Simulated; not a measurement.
# Run report: SnH3O3, geometry relaxation

System: SnH3O3, multiplicity 2.
Method: B3LYP/def2-SVP, UKS, core potentials def2-SVP.

Figures and captions count atoms from 1; the log counts them from 0 in places.

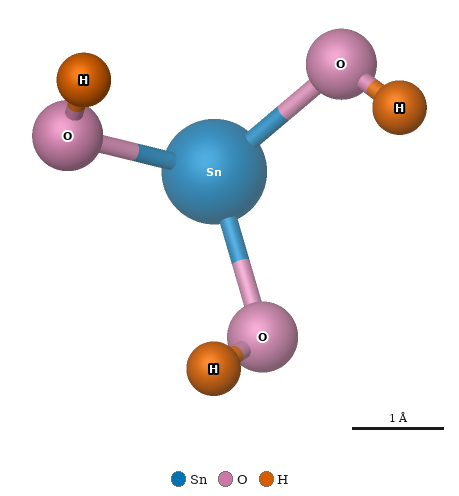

**Figure 1.** The structure as given in the input (ball-and-stick view, seen at a tilt). Sticks mark near contacts. Bond lengths as drawn: H–O 0.96 Å and O–Sn 1.96 Å.

Input:
```yaml
crystal:
  periodic: [false, false, false]
  atoms:
    - {symbol: Sn, position_ang: [0.242220, -0.121540, -0.023890]}
    - {symbol: O, position_ang: [0.658370, -1.274060, 1.505120]}
    - {symbol: O, position_ang: [1.718000, 1.160190, -0.160160]}
    - {symbol: O, position_ang: [0.358560, -1.259930, -1.614460]}
    - {symbol: H, position_ang: [1.532360, -1.093390, 1.861260]}
    - {symbol: H, position_ang: [2.293460, 0.964390, -0.904370]}
    - {symbol: H, position_ang: [0.685300, -2.138250, -1.402000]}
basis:
  gaussian:
    orbitals: def2-SVP
magnetization:
  spin_polarized: true
  initial_magnetization: 1
hamiltonian:
  xc: {name: B3LYP}
relax: {}
```

Launch command:
```bash
dft run run.yaml --threads 1 --pin off --max-ram 3480MiB --events-out events.jsonl --progress --plain --runs-dir runs
```

What the program printed:
```
The last accepted step is kept in runs//last_step.txt (removed where the run ends without a failure and the disk answers)
Functional definition: B3LYP
  name "B3LYP"
  parameter a0 = 0.2
  parameter ax = 0.72
  parameter ac = 0.81
  exchange = (1 - a0 - ax)*slater_x + ax*b88_x + a0*exact_x
  correlation = (1 - ac)*vwn_rpa_c + ac*lyp_c
956 factors; integrals over basis functions are off by at most 2.3e-4 eV
mean field evaluation 1: about -12003.5185 eV, gradient 6.4e1 eV
mean field evaluation 2: about -11957.0469 eV, gradient 1.2e2 eV
mean field evaluation 4: about -12018.2938 eV, gradient 2.8e0 eV
mean field evaluation 8: about -12018.3698 eV, gradient 7.6e-2 eV
mean field evaluation 16: about -12018.3699 eV, gradient 8.9e-5 eV
mean field -12018.36985734 eV, -441.6669459136 hartree, gradient 8.9e-5 eV, S^2 0.753247; 0 other end points of the search recorded, 0 dependent functions left out
the calculation of the forces begins
reference -12018.37007863 eV, -441.6669540456 hartree; 25, 24 occupied and 58, 59 virtual orbitals, 956 factors
relax step   1: F+E_penalty+E_count = -12018.36985734 eV  Δ(F+E_penalty+E_count) = +0.000e0 eV  max|allowed force component| = 1.325e0 eV/Å  Δτ_max = 0.0000 Å  (28 SCF iters, accepted)
these checks for a lower state are left out or cut short: starts, cluster_reference, orbital_swaps, neighbouring_geometries, increment
956 factors; integrals over basis functions are off by at most 2.9e-4 eV
mean field -12018.45866849 eV, -441.6702096631 hartree, gradient 1.3e-5 eV, S^2 0.755216; 0 other end points of the search recorded, 0 dependent functions left out
the calculation of the forces begins
reference -12018.45889530 eV, -441.6702179983 hartree; 25, 24 occupied and 58, 59 virtual orbitals, 956 factors
relax step   2: F+E_penalty+E_count = -12018.45866849 eV  Δ(F+E_penalty+E_count) = -8.881e-2 eV  max|allowed force component| = 1.706e0 eV/Å  Δτ_max = 0.1949 Å  (38 SCF iters, accepted)
these checks for a lower state are left out or cut short: starts, cluster_reference, orbital_swaps, neighbouring_geometries, increment
956 factors; integrals over basis functions are off by at most 2.8e-4 eV
mean field evaluation 32: about -12018.4642 eV, gradient 8.2e-6 eV
mean field -12018.46420034 eV, -441.6704129548 hartree, gradient 8.3e-6 eV, S^2 0.756047; 0 other end points of the search recorded, 0 dependent functions left out
the calculation of the forces begins
reference -12018.46442738 eV, -441.6704212984 hartree; 25, 24 occupied and 58, 59 virtual orbitals, 956 factors
relax step   3: F+E_penalty+E_count = -12018.46420034 eV  Δ(F+E_penalty+E_count) = -5.532e-3 eV  max|allowed force component| = 1.687e0 eV/Å  Δτ_max = 0.1792 Å  (37 SCF iters, accepted)
these checks for a lower state are left out or cut short: starts, cluster_reference, orbital_swaps, neighbouring_geometries, increment
956 factors; integrals over basis functions are off by at most 2.3e-4 eV
mean field -12018.57834449 eV, -441.6746076751 hartree, gradient 2.6e-5 eV, S^2 0.755767; 0 other end points of the search recorded, 0 dependent functions left out
the calculation of the forces begins
reference -12018.57856638 eV, -441.6746158293 hartree; 25, 24 occupied and 58, 59 virtual orbitals, 956 factors
relax step   4: F+E_penalty+E_count = -12018.57834449 eV  Δ(F+E_penalty+E_count) = -1.141e-1 eV  max|allowed force component| = 3.524e-2 eV/Å  Δτ_max = 0.0262 Å  (31 SCF iters, accepted)
these checks for a lower state are left out or cut short: starts, cluster_reference, orbital_swaps, neighbouring_geometries, increment
956 factors; integrals over basis functions are off by at most 2.3e-4 eV
mean field -12018.57890851 eV, -441.6746284024 hartree, gradient 7.6e-6 eV, S^2 0.755822; 0 other end points of the search recorded, 0 dependent functions left out
the calculation of the forces begins
reference -12018.57913064 eV, -441.6746365653 hartree; 25, 24 occupied and 58, 59 virtual orbitals, 956 factors
relax step   5: F+E_penalty+E_count = -12018.57890851 eV  Δ(F+E_penalty+E_count) = -5.640e-4 eV  max|allowed force component| = 1.588e-2 eV/Å  Δτ_max = 0.0098 Å  (33 SCF iters, accepted)
these checks for a lower state are left out or cut short: starts, cluster_reference, orbital_swaps, neighbouring_geometries, increment
956 factors; integrals over basis functions are off by at most 2.3e-4 eV
mean field -12018.57929922 eV, -441.6746427605 hartree, gradient 7.6e-6 eV, S^2 0.755847; 0 other end points of the search recorded, 0 dependent functions left out
the calculation of the forces begins
reference -12018.57952164 eV, -441.6746509344 hartree; 25, 24 occupied and 58, 59 virtual orbitals, 956 factors
relax step   6: F+E_penalty+E_count = -12018.57929922 eV  Δ(F+E_penalty+E_count) = -3.907e-4 eV  max|allowed force component| = 2.907e-2 eV/Å  Δτ_max = 0.0202 Å  (33 SCF iters, accepted)
these checks for a lower state are left out or cut short: starts, cluster_reference, orbital_swaps, neighbouring_geometries, increment
956 factors; integrals over basis functions are off by at most 2.4e-4 eV
mean field -12018.57952161 eV, -441.6746509334 hartree, gradient 7.6e-6 eV, S^2 0.755863; 0 other end points of the search recorded, 0 dependent functions left out
the calculation of the forces begins
reference -12018.57974435 eV, -441.6746591188 hartree; 25, 24 occupied and 58, 59 virtual orbitals, 956 factors
relax step   7: F+E_penalty+E_count = -12018.57952161 eV  Δ(F+E_penalty+E_count) = -2.224e-4 eV  max|allowed force component| = 4.610e-2 eV/Å  Δτ_max = 0.0219 Å  (33 SCF iters, accepted)
these checks for a lower state are left out or cut short: starts, cluster_reference, orbital_swaps, neighbouring_geometries, increment
956 factors; integrals over basis functions are off by at most 2.4e-4 eV
mean field evaluation 64: about -12018.5796 eV, gradient 1.1e-1 eV
mean field -12018.57970637 eV, -441.6746577232 hartree, gradient 8.3e-6 eV, S^2 0.755870; 0 other end points of the search recorded, 0 dependent functions left out
the calculation of the forces begins
reference -12018.57992911 eV, -441.6746659089 hartree; 25, 24 occupied and 58, 59 virtual orbitals, 956 factors
relax step   8: F+E_penalty+E_count = -12018.57970637 eV  Δ(F+E_penalty+E_count) = -1.848e-4 eV  max|allowed force component| = 1.908e-3 eV/Å  Δτ_max = 0.0114 Å  (32 SCF iters, accepted)
these checks for a lower state are left out or cut short: starts, cluster_reference, orbital_swaps, neighbouring_geometries, increment
956 factors; integrals over basis functions are off by at most 2.5e-4 eV
mean field -12018.57975876 eV, -441.6746596484 hartree, gradient 8.3e-6 eV, S^2 0.755887; 0 other end points of the search recorded, 0 dependent functions left out
the calculation of the forces begins
reference -12018.57998175 eV, -441.6746678433 hartree; 25, 24 occupied and 58, 59 virtual orbitals, 956 factors
relax step   9: F+E_penalty+E_count = -12018.57975876 eV  Δ(F+E_penalty+E_count) = -5.239e-5 eV  max|allowed force component| = 9.547e-3 eV/Å  Δτ_max = 0.0142 Å  (32 SCF iters, accepted)
```

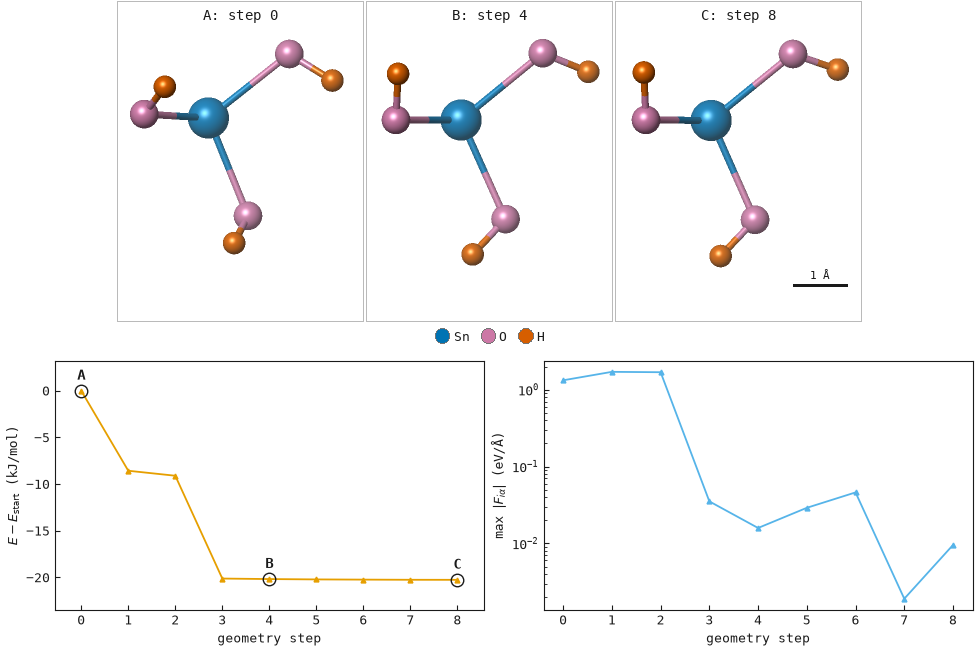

**Figure 2.** Frames of the relaxation (ball-and-stick view, seen at a tilt) above the curves, on which the letters mark them (the first geometry is step 0 here and step 1 in the log).

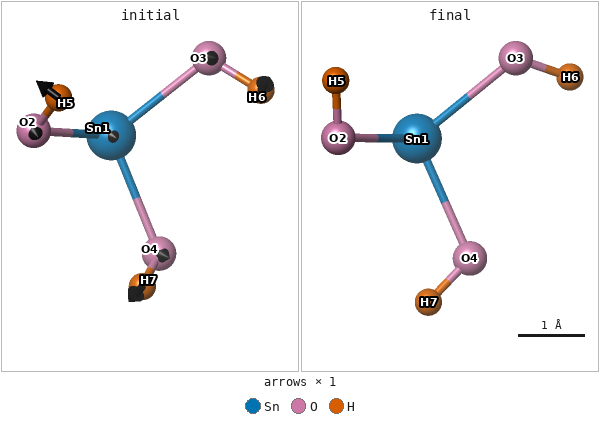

**Figure 3.** Before (left) and after (right) the relaxation, at one scale (ball-and-stick view, seen at a tilt). The black arrows give the displacements, at true length. The largest moves after the best rigid fit, 0.45 Å, are those of H5, H6 and H7. By element the largest moves are H 0.45 Å, O 0.25 Å, Sn 0.19 Å. Among the contacts that change: Sn1–O2 1.959 → 2.016 Å, O2–H5 0.961 → 0.970 Å. Over 8 geometry steps the energy falls by 20.3 kJ/mol. Largest force component: 1.3 eV/Å at the start, 0.0095 eV/Å at the end. (Atoms are counted from 1 in the order of the input.)

```
956 factors; integrals over basis functions are off by at most 2.5e-4 eV
mean field -12018.57975876 eV, -441.6746596484 hartree, gradient 8.3e-6 eV, S^2 0.755887; 1 other end points of the search recorded, 0 dependent functions left out
the calculation of the forces begins
reference -12018.57998175 eV, -441.6746678433 hartree; 25, 24 occupied and 58, 59 virtual orbitals, 956 factors
Total energy: -12018.57998175 eV, -441.6746678433 hartree
Atom 0 at     0.410844    -0.206355    -0.040635 Å, force     0.001502    -0.000757    -0.000142 eV/Å
Atom 1 at     0.850262    -1.440058     1.492306 Å, force     0.004620     0.005496     0.006459 eV/Å
Atom 2 at     1.958322     1.082786    -0.132638 Å, force     0.001219     0.001855    -0.009382 eV/Å
Atom 3 at     0.583106    -1.347142    -1.694118 Å, force    -0.002927    -0.008720     0.002638 eV/Å
Atom 4 at     1.285599    -0.962571     2.216319 Å, force    -0.004953    -0.004684    -0.007534 eV/Å
Atom 5 at     2.131873     1.361737    -1.045748 Å, force    -0.002281    -0.002738     0.009479 eV/Å
Atom 6 at     0.268264    -2.250987    -1.533986 Å, force     0.002820     0.009547    -0.001518 eV/Å
Dipole moment:    -0.269992     0.135864     0.026541 e Å
```

Trajectory as extended XYZ (Å, eV, eV/Å), 9 frames, from step=1 to step=9:
```
7
Properties=species:S:1:pos:R:3:forces:R:3 step=1 energy=-12018.36986
Sn    0.2422   -0.1215   -0.0239   -1.3247   0.6656   0.1307
O     0.6584   -1.2741    1.5051   -0.0870  -0.8818   0.6268
O     1.7180    1.1602   -0.1602    0.7039   0.7414   0.3655
O     0.3586   -1.2599   -1.6145    0.0843  -0.2120  -1.0612
H     1.5324   -1.0934    1.8613    0.3847   0.1883   0.2768
H     2.2935    0.9644   -0.9044    0.2126  -0.0080  -0.4634
H     0.6853   -2.1383   -1.4020    0.0264  -0.4935   0.1249
7
Properties=species:S:1:pos:R:3:forces:R:3 step=2 energy=-12018.45867
Sn    0.2708   -0.1359   -0.0267   -0.1917   0.0966   0.0188
O     0.7058   -1.3829    1.4861    1.3194   0.4307   1.0290
O     1.8188    1.1414   -0.0974    0.8942   0.0808  -1.4741
O     0.4575   -1.2568   -1.6826    0.1625  -1.7060   0.2112
H     1.4723   -1.0150    2.0292   -1.2872  -0.5559  -0.8836
H     2.2447    1.1195   -1.0116   -0.7485   0.0481   1.4761
H     0.5183   -2.2329   -1.4354   -0.1486   1.6058  -0.3774
7
Properties=species:S:1:pos:R:3:forces:R:3 step=3 energy=-12018.46420
Sn    0.3554   -0.1785   -0.0351    0.0472  -0.0236  -0.0048
O     0.7881   -1.4432    1.4813    0.9902   0.8767   1.1613
O     1.9146    1.1067   -0.0937    0.4034   0.2722  -1.6870
O     0.5477   -1.2968   -1.7080   -0.3618  -1.6648   0.4266
H     1.3628   -0.9630    2.1612   -0.9984  -0.8524  -1.1683
H     2.1703    1.2757   -1.0575   -0.4275  -0.2787   1.6774
H     0.3493   -2.2635   -1.4866    0.3469   1.6706  -0.4051
7
Properties=species:S:1:pos:R:3:forces:R:3 step=4 energy=-12018.57834
Sn    0.3757   -0.1887   -0.0371   -0.0269   0.0136   0.0025
O     0.8072   -1.4314    1.4922    0.0006   0.0052  -0.0270
O     1.9227    1.1034   -0.1170   -0.0103  -0.0238   0.0087
O     0.5491   -1.3197   -1.6984    0.0113   0.0174   0.0177
H     1.3380   -0.9713    2.1612    0.0128  -0.0028   0.0352
H     2.1589    1.2903   -1.0391    0.0200   0.0230  -0.0210
H     0.3366   -2.2452   -1.5002   -0.0074  -0.0326  -0.0161
7
Properties=species:S:1:pos:R:3:forces:R:3 step=5 energy=-12018.57891
Sn    0.3754   -0.1886   -0.0371    0.0110  -0.0055  -0.0010
O     0.8132   -1.4312    1.4907    0.0046   0.0152  -0.0043
O     1.9263    1.0990   -0.1194   -0.0081  -0.0089  -0.0113
O     0.5539   -1.3228   -1.6960   -0.0026  -0.0032   0.0159
H     1.3328   -0.9714    2.1695   -0.0056  -0.0079   0.0043
H     2.1577    1.3000   -1.0404    0.0026   0.0081   0.0066
H     0.3289   -2.2476   -1.5058   -0.0019   0.0024  -0.0102
7
Properties=species:S:1:pos:R:3:forces:R:3 step=6 energy=-12018.57930
Sn    0.3838   -0.1928   -0.0380    0.0163  -0.0082  -0.0016
O     0.8237   -1.4326    1.4907    0.0128   0.0142   0.0193
O     1.9345    1.0938   -0.1237    0.0045   0.0066  -0.0261
O     0.5619   -1.3295   -1.6943   -0.0083  -0.0251   0.0058
H     1.3202   -0.9702    2.1852   -0.0182  -0.0110  -0.0207
H     2.1524    1.3193   -1.0426   -0.0108  -0.0055   0.0272
H     0.3117   -2.2506   -1.5158    0.0036   0.0291  -0.0039
7
Properties=species:S:1:pos:R:3:forces:R:3 step=7 energy=-12018.57952
Sn    0.3954   -0.1986   -0.0391    0.0083  -0.0042  -0.0008
O     0.8355   -1.4355    1.4912    0.0210   0.0159   0.0369
O     1.9447    1.0886   -0.1279    0.0137   0.0166  -0.0401
O     0.5712   -1.3373   -1.6937   -0.0125  -0.0434   0.0008
H     1.3051   -0.9673    2.2008   -0.0250  -0.0171  -0.0366
H     2.1443    1.3396   -1.0446   -0.0156  -0.0140   0.0428
H     0.2920   -2.2521   -1.5251    0.0101   0.0461  -0.0030
7
Properties=species:S:1:pos:R:3:forces:R:3 step=8 energy=-12018.57971
Sn    0.4031   -0.2025   -0.0399    0.0019  -0.0010  -0.0002
O     0.8422   -1.4380    1.4917    0.0002  -0.0001   0.0002
O     1.9513    1.0860   -0.1297    0.0003   0.0001  -0.0002
O     0.5769   -1.3417   -1.6943    0.0001  -0.0003  -0.0001
H     1.2959   -0.9646    2.2068   -0.0009   0.0001   0.0011
H     2.1378    1.3489   -1.0449   -0.0004   0.0013  -0.0002
H     0.2812   -2.2508   -1.5283   -0.0012  -0.0003  -0.0006
7
Properties=species:S:1:pos:R:3:forces:R:3 step=9 energy=-12018.57976
Sn    0.4108   -0.2064   -0.0406    0.0015  -0.0008  -0.0001
O     0.8503   -1.4401    1.4923    0.0046   0.0055   0.0065
O     1.9583    1.0828   -0.1326    0.0012   0.0019  -0.0094
O     0.5831   -1.3471   -1.6941   -0.0029  -0.0087   0.0026
H     1.2856   -0.9626    2.2163   -0.0050  -0.0047  -0.0075
H     2.1319    1.3617   -1.0457   -0.0023  -0.0027   0.0095
H     0.2683   -2.2510   -1.5340    0.0028   0.0095  -0.0015
```

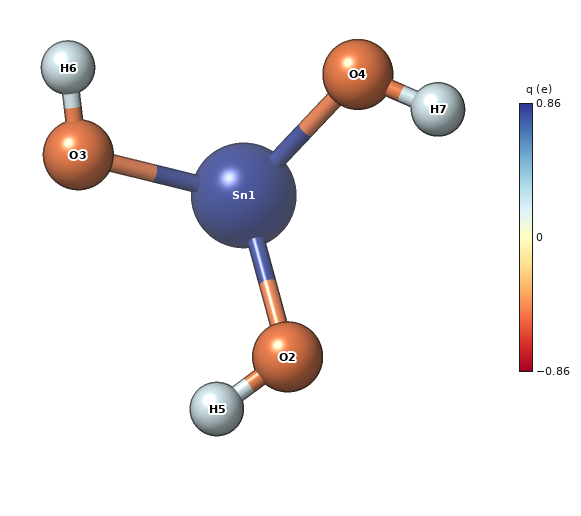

**Figure 4.** Mulliken charges, as the colour of each atom (ball-and-stick view, seen on its broad side; atoms are numbered from 1 in the order of the input). By element: Sn +0.82, O −0.46 and H +0.19 e.

Key numbers:

| quantity | value |
| --- | --- |
| outcome | converged |
| total energy | −441.674668 hartree |
| basis functions | 83 |
| largest force | 0.010 eV/Å |
| ⟨S²⟩ | 0.756 |
| SCF solution under orbital rotations | stable |
| dipole moment | 1.46 D |
| hardware | 1 thread of AMD EPYC (Zen 3), 32 GiB of memory available, shared host |
| wall time | 68 s |
| peak memory | 0.25 GiB |
